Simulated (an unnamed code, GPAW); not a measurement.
**B/Au(111) in an electric field**

How does B/Au(111) screen a perpendicular field?

Method: unnamed-code plane waves; slab in vacuum with a dipole correction, relaxation, in the first sound run; inputs show where later runs differ, in GPAW 26.7.0 and the unnamed code.

## 1. The starting structure

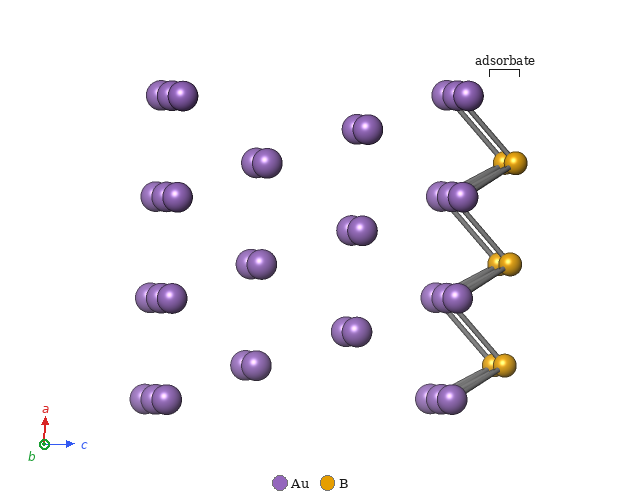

The starting structure, seen from the side, with the c axis across the page (gold purple, boron orange). 3×2×1 cells are drawn. Bonds to atoms that aren't drawn are left out. Some periodic images of atoms are drawn too.

The cell holds 5 atoms: 4 Au and 1 B. Its edges and angles: a = 2.885 Å, b = 2.885 Å, c = 24.504 Å, α = 90.0°, β = 90.0°, γ = 60.0°. Vacuum lies along c.

Coordinates:

```cif
data_structure
_symmetry_space_group_name_H-M 'P 1'
_symmetry_Int_Tables_number 1
_cell_length_a 2.8850
_cell_length_b 2.8850
_cell_length_c 24.5040
_cell_angle_alpha 90.000
_cell_angle_beta 90.000
_cell_angle_gamma 60.000
_cell_volume 176.63
loop_
_atom_site_label
_atom_site_type_symbol
_atom_site_fract_x
_atom_site_fract_y
_atom_site_fract_z
_atom_site_occupancy
Au1 Au 0.00000 0.00000 0.32648 1
Au2 Au 0.33333 0.33333 0.42261 1
Au3 Au 0.66667 0.66667 0.51874 1
Au4 Au 0.00000 0.00000 0.61487 1
B5 B 0.33333 0.33333 0.67352 1
```

## 2. Relaxing the atoms

The atoms are relaxed first, since the surface dipole, and with it the work function, follows the positions of the outer layers. The lowest 2 atoms are held at bulk positions and keep their forces.

input.yaml

```yaml
crystal:
  lattice:
    - [2.8849956672, 0.0, 0.0]
    - [1.4424978336, 2.4984795376, 0.0]
    - [0.0, 0.0, 24.5039868327]
  atoms:
    - { symbol: Au, position: [0.0, 0.0, 0.3264774853] }
    - { symbol: Au, position: [0.3333333333, 0.3333333333, 0.4226083359] }
    - { symbol: Au, position: [0.6666666667, 0.6666666667, 0.5187391865] }
    - { symbol: Au, position: [0.0, 0.0, 0.6148700372] }
    - { symbol: B, position: [0.3333333333, 0.3333333333, 0.6735225147] }
kpoints:
  mp_grid: { grid: [13, 13, 1] }
hamiltonian:
  xc: pbe
scf:
  occupations: { method: fermi_dirac, width: 0.1 }
efield:
  axis: 3
  dipole_correction: true
  ramp_width: 0.05
relax:
  f_tol: 0.02
  max_steps: 60
  constraints: [{ sites: [0, 1] }]
output:
  write_potential: true
  write_density: true
  volumetric_format: npy
```

Launch:

```console
dft run input.yaml --threads 2 --pin off --max-ram 4096MiB --backend cpu --events-out ev --progress --plain --runs-dir out
```

Numbers of over 12 decimals in the logs are rounded to 6 here.

The program printed:

```text
Engine: dft, aarch64-unknown-linux-gnu
Pseudopotentials: kind: paw
Pseudopotential: Au, paw, valence charge 19, recommended cutoff 420 eV (normal), Au.paw
Pseudopotential: B, paw, valence charge 3, recommended cutoff 420 eV (normal), B.paw
Functional definition: PBE
  parameter kappa = 0.804
  parameter beta = 0.066725
  exchange = pbe_x(kappa = kappa, mu = beta*pi^2/3)
  correlation = pbe_c(beta = beta)
Crystal: 5 atoms, lattice volume = 176.627 Å³
Basis set: ecut = 420 eV, 3429 PW (Γ), exchange–correlation on 40×40×360 points (8 copies of the dense FFT grid, shifted against one another)
Bands: 48, of which v1, the nominal top of the filled ones, is band 40 counted from 1 (39 counted from 0)
Symmetry: 6 space group operations
Space group: P3m1 (ITA 156), of the structure as read, at distance tolerance 5.6e-5 Å
k-points: 21 of 169 (time reversal used)
Non-local potential: Au, projectors of the file, l = 0: 3, l = 1: 2, l = 2: 2, l = 3: 1
Non-local potential: B, projectors of the file, l = 0: 2, l = 1: 2, l = 2: 1
PAW form: soft (Blöchl's): semilocal exchange-correlation on the pseudo side does not see the compensation charge
PAW one-centre angular grid: Au, 590 points (default); XC on 64 Gauss nodes
PAW one-centre angular grid: B, 110 points (default); XC on 64 Gauss nodes
Initial density: superposition of atomic densities (neutral atoms: chi_scale 0, normalization atom), corrected by the library's trained network
Initial wavefunctions: pseudopotential atomic-orbital guess
Functional: x = pbe(κ = 0.804, μ = 0.219515), c = pbe(β = 0.066725)
SCF iter   1: F=—  HF=-52749.616952 eV  |F-HF|=—  |Δ(HF+E_count)|=         —  Δρ=4.59e-3  dr2=3.00e-1  ethr=1.77e-3  p=-0.032 e·Å  D=-3.25e-2 V/Å  ΔV_dip=0.80 eV  dr2_dipole=5.20e-3  V_vac-E_F(+/−)=5.58/4.79 eV  ⟨swp⟩=9.2  Hψ=4571  notcnv=0  defer=8
efield: sawtooth ramp at fractional position 0.9750 (placed from the atoms, in the widest stretch of the axis that holds none; the zero of the levels goes with the place), width 0.0500; the density the first Hamiltonian is built on has a dipole p = -0.032 e·Å; the dipole correction subtracts the counter field D = -3.25e-2 V/Å, which shifts the + side's vacuum level by +0.80 eV against the − side's; the planar-averaged density in the ramp window peaks in size at 2.1e-5 e/Å³
preconditioner: auto → LDOS  [metal: Δε(μ)=0.135 eV  Ē_g=8.866 eV  σ=0.100 eV  W_gap=0.32  n_scr=18 (ndim 8)  ℏωp=19.2 eV  f_vac=0.524  D(μ)=1.80/eV (n_scr^D=10)  β→1.0]
SCF iter   2: F=—  HF=-52749.607441 eV  |F-HF|=—  |Δ(HF+E_count)|=   9.51e-3  Δρ=1.68e-3  dr2=2.49e-2  ethr=3.80e-4  p=-0.018 e·Å  D=-1.83e-2 V/Å  ΔV_dip=0.45 eV  dr2_dipole=5.41e-3  V_vac-E_F(+/−)=5.68/5.23 eV  ⟨swp⟩=2.5  Hψ=1290  notcnv=0  defer=25
SCF iter   3: F=—  HF=-52749.606303 eV  |F-HF|=—  |Δ(HF+E_count)|=   1.14e-3  Δρ=7.45e-4  dr2=4.19e-3  ethr=3.15e-5  p=-0.022 e·Å  D=-2.27e-2 V/Å  ΔV_dip=0.56 eV  dr2_dipole=6.54e-5  V_vac-E_F(+/−)=5.68/5.12 eV  ⟨swp⟩=2.0  Hψ=1542  notcnv=0  defer=25
SCF iter   4: F=—  HF=-52749.605987 eV  |F-HF|=—  |Δ(HF+E_count)|=   3.16e-4  Δρ=3.42e-4  dr2=4.37e-4  ethr=5.30e-6  p=-0.021 e·Å  D=-2.13e-2 V/Å  ΔV_dip=0.52 eV  dr2_dipole=5.51e-5  V_vac-E_F(+/−)=5.69/5.17 eV  ⟨swp⟩=2.1  Hψ=1541  notcnv=0  defer=25
SCF iter   5: F=—  HF=-52749.605932 eV  |F-HF|=—  |Δ(HF+E_count)|=   5.49e-5  Δρ=9.55e-5  dr2=3.84e-5  ethr=5.53e-7  p=-0.021 e·Å  D=-2.16e-2 V/Å  ΔV_dip=0.53 eV  dr2_dipole=7.20e-6  V_vac-E_F(+/−)=5.69/5.16 eV  ⟨swp⟩=2.8  Hψ=1666  notcnv=0  defer=25
SCF iter   6: F=-52749.605928 eV  HF=-52749.605935 eV  |F-HF|=6.49e-6  |Δ(HF+E_count)|=   2.74e-6  Δρ=4.28e-5  dr2=8.00e-6  ethr=1.27e-8  p=-0.021 e·Å  D=-2.16e-2 V/Å  ΔV_dip=0.53 eV  dr2_dipole=2.27e-6  V_vac-E_F(+/−)=5.69/5.16 eV  ⟨swp⟩=13.4  Hψ=9391  notcnv=0
SCF 1 converged in 6 iterations: F = -52749.605928 eV  dr2 = 8.00e-6
  Residual-converged pass: ⟨swp⟩=1.0  Hψ=1092  notcnv=0  max |occ|·‖R‖ = 7.1e-9 eV (tolerance 1.0e-8 eV)  dr2=8.00e-6  dr2_onsite=1.46e-7  max |Δocc| = 2.4e-11
  greatest PAW one-centre occupation: 1.000 electrons in one spin orbital (limit 2), on the Au atom at site 3 (counted from 0), in its partial waves of l = 0
relax step   1: F+E_penalty+E_count = -52749.60592836 eV  Δ(F+E_penalty+E_count) = +0.000e0 eV  max|allowed force component| = 8.559e-1 eV/Å  Δτ_max = 0.0000 Å  (6 SCF iters, dr2 threshold 1.00e-5 eV, accepted)
Initial density: handed on by an earlier stage of this run
Initial wavefunctions: those handed on with the density
iter 1 solved again at ethr=3.61e-4 eV; its pass at ethr=3.10e-3 eV (dr2=2.85e-1 eV) is discarded
SCF iter   1: F=—  HF=-52749.726571 eV  |F-HF|=—  |Δ(HF+E_count)|=         —  Δρ=1.11e-2  dr2=2.83e-1  ethr=3.61e-4  p=-0.021 e·Å  D=-2.16e-2 V/Å  ΔV_dip=0.53 eV  dr2_dipole=3.22e-2  V_vac-E_F(+/−)=5.67/5.14 eV  ⟨swp⟩=1.8  Hψ=4193  notcnv=0  defer=19
efield: sawtooth ramp at fractional position 0.9750 (handed on by an earlier solve), width 0.0500; the density the first Hamiltonian is built on has a dipole p = -0.021 e·Å; the dipole correction subtracts the counter field D = -2.16e-2 V/Å, which shifts the + side's vacuum level by +0.53 eV against the − side's; the planar-averaged density in the ramp window peaks in size at 8.8e-6 e/Å³
preconditioner: auto → LDOS  [metal: Δε(μ)=0.148 eV  Ē_g=8.850 eV  σ=0.100 eV  W_gap=0.32  n_scr=18 (ndim 8)  ℏωp=19.2 eV  f_vac=0.518  D(μ)=1.72/eV (n_scr^D=10)  β→1.0]
SCF iter   2: F=—  HF=-52749.720128 eV  |F-HF|=—  |Δ(HF+E_count)|=   6.44e-3  Δρ=6.06e-3  dr2=2.80e-1  ethr=3.59e-4  p=-0.019 e·Å  D=-1.97e-2 V/Å  ΔV_dip=0.48 eV  dr2_dipole=3.74e-2  V_vac-E_F(+/−)=5.67/5.19 eV  ⟨swp⟩=2.7  Hψ=1923  notcnv=0  defer=19
SCF iter   3: F=—  HF=-52749.679742 eV  |F-HF|=—  |Δ(HF+E_count)|=   4.04e-2  Δρ=1.57e-3  dr2=8.31e-3  ethr=3.54e-4  p=-0.020 e·Å  D=-2.08e-2 V/Å  ΔV_dip=0.51 eV  dr2_dipole=5.87e-5  V_vac-E_F(+/−)=5.67/5.17 eV  ⟨swp⟩=2.0  Hψ=1821  notcnv=0  defer=26
SCF iter   4: F=—  HF=-52749.677849 eV  |F-HF|=—  |Δ(HF+E_count)|=   1.89e-3  Δρ=5.96e-4  dr2=1.72e-3  ethr=1.05e-5  p=-0.020 e·Å  D=-2.09e-2 V/Å  ΔV_dip=0.51 eV  dr2_dipole=1.32e-4  V_vac-E_F(+/−)=5.69/5.17 eV  ⟨swp⟩=3.0  Hψ=1928  notcnv=0  defer=26
SCF iter   5: F=—  HF=-52749.677594 eV  |F-HF|=—  |Δ(HF+E_count)|=   2.55e-4  Δρ=2.11e-4  dr2=3.14e-4  ethr=2.18e-6  p=-0.020 e·Å  D=-2.09e-2 V/Å  ΔV_dip=0.51 eV  dr2_dipole=6.97e-5  V_vac-E_F(+/−)=5.69/5.17 eV  ⟨swp⟩=2.0  Hψ=1400  notcnv=0  defer=26
[...]
preconditioner: auto → LDOS  [metal: Δε(μ)=0.143 eV  Ē_g=8.817 eV  σ=0.100 eV  W_gap=0.33  n_scr=18 (ndim 8)  ℏωp=19.2 eV  f_vac=0.514  D(μ)=1.73/eV (n_scr^D=10)  β→1.0]
SCF iter   2: F=—  HF=-52749.707778 eV  |F-HF|=—  |Δ(HF+E_count)|=   6.71e-3  Δρ=3.45e-3  dr2=9.21e-2  ethr=1.57e-4  p=-0.020 e·Å  D=-2.00e-2 V/Å  ΔV_dip=0.49 eV  dr2_dipole=2.53e-2  V_vac-E_F(+/−)=5.71/5.22 eV  ⟨swp⟩=2.5  Hψ=2041  notcnv=0  defer=25
SCF iter   3: F=—  HF=-52749.696495 eV  |F-HF|=—  |Δ(HF+E_count)|=   1.13e-2  Δρ=8.92e-4  dr2=5.77e-3  ethr=1.17e-4  p=-0.020 e·Å  D=-2.03e-2 V/Å  ΔV_dip=0.50 eV  dr2_dipole=5.09e-4  V_vac-E_F(+/−)=5.69/5.20 eV  ⟨swp⟩=2.0  Hψ=1588  notcnv=0  defer=25
SCF iter   4: F=—  HF=-52749.695733 eV  |F-HF|=—  |Δ(HF+E_count)|=   7.62e-4  Δρ=2.34e-4  dr2=1.43e-4  ethr=7.30e-6  p=-0.020 e·Å  D=-2.01e-2 V/Å  ΔV_dip=0.49 eV  dr2_dipole=7.40e-6  V_vac-E_F(+/−)=5.69/5.20 eV  ⟨swp⟩=2.9  Hψ=1603  notcnv=0  defer=25
SCF iter   5: F=—  HF=-52749.695725 eV  |F-HF|=—  |Δ(HF+E_count)|=   8.39e-6  Δρ=8.00e-5  dr2=2.15e-5  ethr=1.81e-7  p=-0.020 e·Å  D=-2.00e-2 V/Å  ΔV_dip=0.49 eV  dr2_dipole=2.22e-6  V_vac-E_F(+/−)=5.68/5.19 eV  ⟨swp⟩=2.2  Hψ=1506  notcnv=0  defer=25
SCF iter   6: F=-52749.695720 eV  HF=-52749.695723 eV  |F-HF|=2.68e-6  |Δ(HF+E_count)|=   1.98e-6  Δρ=3.00e-5  dr2=3.95e-6  ethr=8.60e-9  p=-0.019 e·Å  D=-1.99e-2 V/Å  ΔV_dip=0.49 eV  dr2_dipole=4.34e-7  V_vac-E_F(+/−)=5.68/5.19 eV  ⟨swp⟩=12.8  Hψ=8911  notcnv=0
SCF 3 converged in 6 iterations: F = -52749.695720 eV  dr2 = 3.95e-6
  greatest PAW one-centre occupation: 1.000 electrons in one spin orbital (limit 2), on the Au atom at site 2 (counted from 0), in its partial waves of l = 0
relax step   3: F+E_penalty+E_count = -52749.69572029 eV  Δ(F+E_penalty+E_count) = -1.817e-2 eV  max|allowed force component| = 7.450e-2 eV/Å  Δτ_max = 0.1002 Å  (6 SCF iters, dr2 threshold 6.79e-6 eV, accepted)
SCF iter   1: F=—  HF=-52749.697310 eV  |F-HF|=—  |Δ(HF+E_count)|=         —  Δρ=1.28e-3  dr2=5.11e-3  ethr=7.35e-5  p=-0.019 e·Å  D=-1.99e-2 V/Å  ΔV_dip=0.49 eV  dr2_dipole=1.20e-3  V_vac-E_F(+/−)=5.68/5.19 eV  ⟨swp⟩=3.1  Hψ=2076  notcnv=0  defer=25
efield: sawtooth ramp at fractional position 0.9750 (handed on by an earlier solve), width 0.0500; the density the first Hamiltonian is built on has a dipole p = -0.019 e·Å; the dipole correction subtracts the counter field D = -1.99e-2 V/Å, which shifts the + side's vacuum level by +0.49 eV against the − side's; the planar-averaged density in the ramp window peaks in size at 6.3e-6 e/Å³
preconditioner: auto → LDOS  [metal: Δε(μ)=0.140 eV  Ē_g=8.817 eV  σ=0.100 eV  W_gap=0.32  n_scr=18 (ndim 8)  ℏωp=19.2 eV  f_vac=0.514  D(μ)=1.77/eV (n_scr^D=10)  β→1.0]
SCF iter   2: F=—  HF=-52749.697102 eV  |F-HF|=—  |Δ(HF+E_count)|=   2.08e-4  Δρ=7.53e-4  dr2=4.56e-3  ethr=6.47e-6  p=-0.019 e·Å  D=-1.96e-2 V/Å  ΔV_dip=0.48 eV  dr2_dipole=9.77e-4  V_vac-E_F(+/−)=5.68/5.20 eV  ⟨swp⟩=2.6  Hψ=1915  notcnv=0  defer=25
SCF iter   3: F=—  HF=-52749.696538 eV  |F-HF|=—  |Δ(HF+E_count)|=   5.64e-4  Δρ=1.91e-4  dr2=1.68e-4  ethr=5.78e-6  p=-0.019 e·Å  D=-1.96e-2 V/Å  ΔV_dip=0.48 eV  dr2_dipole=1.77e-5  V_vac-E_F(+/−)=5.68/5.20 eV  ⟨swp⟩=2.0  Hψ=1530  notcnv=0  defer=25
SCF iter   4: F=—  HF=-52749.696512 eV  |F-HF|=—  |Δ(HF+E_count)|=   2.65e-5  Δρ=5.30e-5  dr2=7.28e-6  ethr=2.13e-7  p=-0.019 e·Å  D=-1.96e-2 V/Å  ΔV_dip=0.48 eV  dr2_dipole=7.30e-9  V_vac-E_F(+/−)=5.68/5.20 eV  ⟨swp⟩=3.0  Hψ=1675  notcnv=0  defer=25
SCF iter   5: F=—  HF=-52749.696503 eV  |F-HF|=—  |Δ(HF+E_count)|=   8.51e-6  Δρ=1.53e-5  dr2=7.02e-7  ethr=9.22e-9  p=-0.019 e·Å  D=-1.96e-2 V/Å  ΔV_dip=0.48 eV  dr2_dipole=3.26e-8  V_vac-E_F(+/−)=5.68/5.20 eV  ⟨swp⟩=2.0  Hψ=1470  notcnv=0  defer=25
SCF iter   6: F=—  HF=-52749.696503 eV  |F-HF|=—  |Δ(HF+E_count)|=   1.16e-7  Δρ=5.92e-6  dr2=1.04e-7  ethr=1.27e-10  p=-0.019 e·Å  D=-1.96e-2 V/Å  ΔV_dip=0.48 eV  dr2_dipole=1.21e-8  V_vac-E_F(+/−)=5.68/5.20 eV  ⟨swp⟩=11.4  Hψ=8112  notcnv=0
SCF iter   7: F=-52749.696503 eV  HF=-52749.696503 eV  |F-HF|=1.37e-8  |Δ(HF+E_count)|=   5.43e-8  Δρ=2.40e-6  dr2=2.74e-8  ethr=1.27e-10  p=-0.019 e·Å  D=-1.95e-2 V/Å  ΔV_dip=0.48 eV  dr2_dipole=3.14e-9  V_vac-E_F(+/−)=5.68/5.20 eV  ⟨swp⟩=10.5  Hψ=7278  notcnv=0
SCF 4 converged in 7 iterations: F = -52749.696503 eV  dr2 = 2.74e-8
relax step   4: F+E_penalty+E_count = -52749.69650336 eV  Δ(F+E_penalty+E_count) = -7.831e-4 eV  max|allowed force component| = 3.608e-3 eV/Å  Δτ_max = 0.0209 Å  (7 SCF iters, accepted)
NSCF: frozen V_eff on 21 k-points
the band table was solved once a step of the walk had ended and its energy, with any forces and stress, was formed, with the checks that follow a solve (5482 applications of the Hamiltonian). They found nothing against the state; the energy, forces and stress were not computed again (output.eigenvalues in the input reference)
WARN: The input density's exchange-correlation potential varies sharply where the density is thin. Do not read a vacuum level from v_tot or v_xc, or from such a field of the output density. On a cell that repeats whose density bears no net charge and no dipole along the vacuum's axis use v_es (v_loc + v_h of the components); under efield.dipole_correction with no amplitude use v_es + v_field, which holds any external [...]
SCF converged after 7 iterations
Free energy (F): -52749.696503 eV
Harris-Foulkes:  -52749.696503 eV  (|F-HF|=1.37e-8)
Internal energy: -52749.635681 eV  (E = F + TS)
E sigma→0 (E₀):  -52749.666092 eV
Entropy (-TS):   -0.060822 eV (-12.164 meV/atom)
Fermi energy:    5.383145 eV
Dipole field:    D = -0.019624 V/Å  (p = -0.019155 e·Å, saw-weighted, corrected)
Work function:   Φ+ = 5.6767 eV   Φ− = 5.1959 eV
Levels:          The Fermi level and band energies are counted from a zero that moves with the ramp; work functions are not
--- Per-component energies (eV) ---
  E_band       = -1999.404749
  E_kinetic    = 2458.890083
  E_local      = -118745.959950  (includes V_loc(G=0)·N_el)
  E_nonlocal   = 308.888782
  E_hartree    = 58281.222895
  E_xc         = -941.445829
  E_vxc        = -1135.447554  (∫ρ·V_xc dr)
  E_paw        = -38904.338931  (= ΣΔE_a)
  E_vpaw       = -1447.593071  (= ΣTr[D̂ρ^β])
  E_aug_tail   = 0.005744  (compensation charges beyond the density's cutoff)
  E_efield     = 0.000188  (sawtooth field / dipole correction)
  E_vefield    = -0.647122  (∫n·V_field dr)
  E_ewald      = 44793.101338
  E_smearing   = -0.060822  (= −TS)
  E_closure    = -0.000000  (closes the sum)
  Σ components = -52749.696503   (vs F -52749.696503, Δ=0.00e0)
--- Forces (eV/Å), atoms counted from 1 ---
  atom   1  Au    -0.00000000     0.00000000    -0.46054396
  atom   2  Au     0.00000000     0.00000000     0.45698628
  atom   3  Au     0.00000000    -0.00000000     0.00360832
  atom   4  Au     0.00000000    -0.00000000    -0.00079150
  atom   5  B      0.00000000    -0.00000000     0.00077179
  max |Σ_I F_I| component: 3.09e-5 eV/Å
--- Band table (eV; the first three rows and the last of 21) ---
  k-point 0: bands = [... 36 lower, 2.7253, 2.7253, 3.3574, 3.3574, 4.4364, 5.3342, 9.4667, 10.5580, ... 4 higher]
  k-point 1: bands = [... 36 lower, 2.7243, 2.8459, 3.2401, 3.3621, 4.6642, 5.7311, 9.5620, 10.5403, ... 4 higher]
  k-point 2: bands = [... 36 lower, 2.6845, 2.7113, 3.3711, 3.6297, 5.0567, 6.6468, 9.7464, 9.8929, ... 4 higher]
  k-point 20: bands = [... 36 lower, 3.5549, 4.6607, 5.7479, 7.4097, 7.9639, 8.6836, 8.9587, 9.2040, ... 4 higher]
--- Relaxed structure (4 steps of the walk, 4 accepted, 0 SCFs on fresh bases) ---
  F+E_penalty+E_count = -52749.69650336 eV   max|allowed force component| = 3.608e-3 eV/Å
  atoms:
    - { symbol: Au, position: [-1.4802973661453336e-17, -1.4802973661453342e-17, 0.3264774853] }
    - { symbol: Au, position: [0.333333, 0.333333, 0.4226083359] }
    - { symbol: Au, position: [0.666667, 0.666667, 0.523214] }
    - { symbol: Au, position: [5.327255094781249e-18, -1.4802973661453268e-17, 0.627679] }
    - { symbol: B, position: [0.333333, 0.333333, 0.684638] }
```

It took 36 s on 2 threads of Arm Neoverse V2, shared host; peak memory 0.46 GiB; 71 s of CPU time.

Relaxation path:

| step | energy less that of the first step (eV) | largest force component (eV/Å) |
| --- | --- | --- |
| 1 | 0.0000 | 0.8559 |
| 2 | -0.0716 | 0.3297 |
| 3 | -0.0898 | 0.0745 |
| 4 | -0.0906 | 0.0036 |

The run keeps the 6 symmetry operations that it works with, so distortions that break them were not tested.

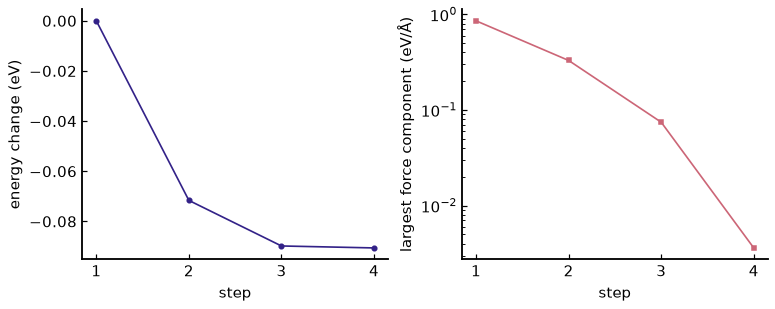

Energy and largest force along the relaxation.

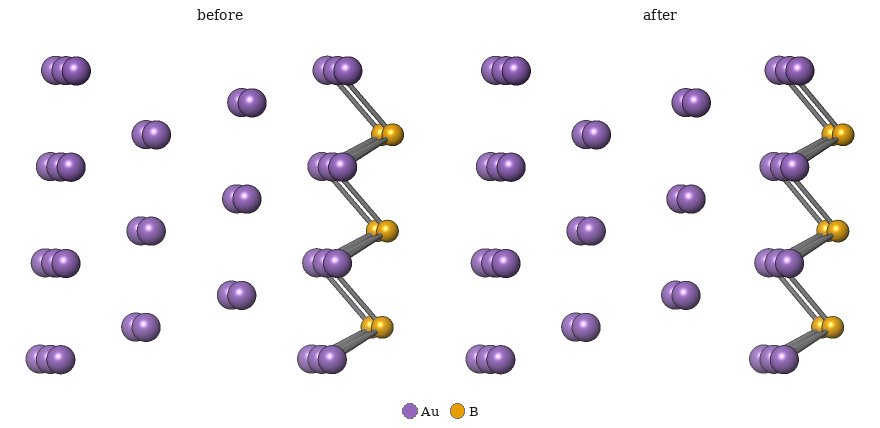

Before and after, at one scale. Bonds to atoms that aren't drawn are left out.

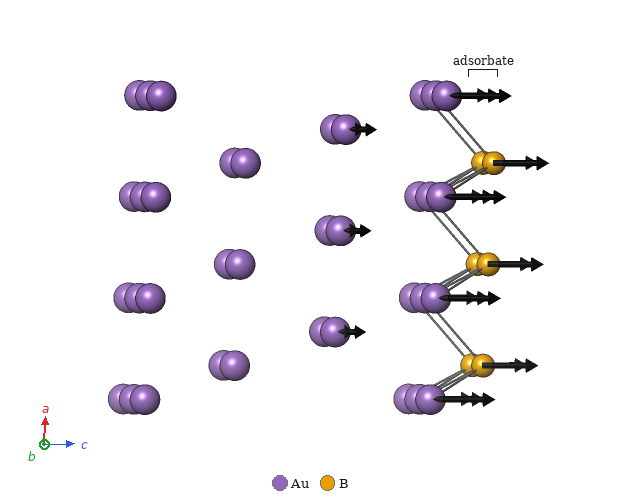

Displacements in the relaxation, exaggerated; the longest in the cell stands for 0.31 Å. Bonds to atoms that aren't drawn are left out. 3×2×1 cells are drawn. Some periodic images of atoms are drawn too.

The atoms that moved most (Å):

| atom | dx | dy | dz | length |
| --- | --- | --- | --- | --- |
| Au4 | 0.000 | 0.000 | 0.314 | 0.314 |
| B5 | 0.000 | 0.000 | 0.272 | 0.272 |
| Au3 | 0.000 | 0.000 | 0.110 | 0.110 |

Final coordinates:

```cif
data_structure
_symmetry_space_group_name_H-M 'P 1'
_symmetry_Int_Tables_number 1
_cell_length_a 2.8850
_cell_length_b 2.8850
_cell_length_c 24.5040
_cell_angle_alpha 90.000
_cell_angle_beta 90.000
_cell_angle_gamma 60.000
_cell_volume 176.63
loop_
_atom_site_label
_atom_site_type_symbol
_atom_site_fract_x
_atom_site_fract_y
_atom_site_fract_z
_atom_site_occupancy
Au1 Au 0.00000 0.00000 0.32648 1
Au2 Au 0.33333 0.33333 0.42261 1
Au3 Au 0.66667 0.66667 0.52321 1
Au4 Au 0.00000 0.00000 0.62768 1
B5 B 0.33333 0.33333 0.68464 1
```

This step gave:

```yaml
free_energy: -52749.6965 eV
smearing_term_ts: 0.06082 eV
symmetry_operations: 6
upper_work_function: 5.677 eV
lower_work_function: 5.196 eV
dipole_along_the_normal: -0.01916 e·Å
dipole_field: -0.01962 V/Å
vacuum_level_above: 11.06 eV
vacuum_level_below: 10.58 eV
```

(Part 1 of 3 ends here.)

[Logs are printed without paths, hosts, clocks, repeated set-up lines and the standing remarks that a program may print on its own settings, such as how far it seeks lower states.]

[Hosts, paths, dates, database ids (printed as entryN), source tags and the programs' standing remarks are cut or masked in the printed files.]
